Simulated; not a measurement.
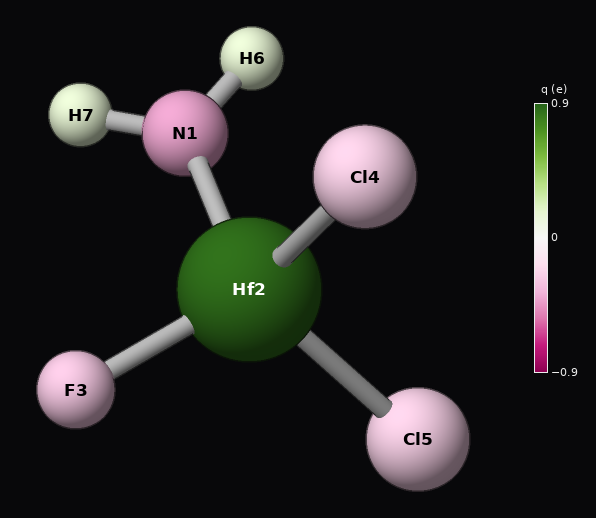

Atoms are coloured by their Mulliken charges. Charge 0, singlet. Computed geometry: PBE-D4/def2-SVP optimisation. No frequency run is at hand to confirm it as a minimum. Level of theory: RKS PBE-D4/def2-SVP, core potentials on Hf.

Give the Mulliken charges atom by atom.

| atom | value (e) |
| --- | --- |
| N1 | −0.41 |
| Hf2 | 0.85 |
| F3 | −0.28 |
| Cl4 | −0.24 |
| Cl5 | −0.24 |
| H6 | 0.16 |
| H7 | 0.16 |

Mulliken values depend strongly on the basis set and can even reverse the polarity of a bond.

Timing: a run of the calculation behind this (7 atoms in its input) needed 40 s of wall time on 4 threads of Intel Xeon Platinum 8259CL. The host was shared with other jobs. The program was a development build.
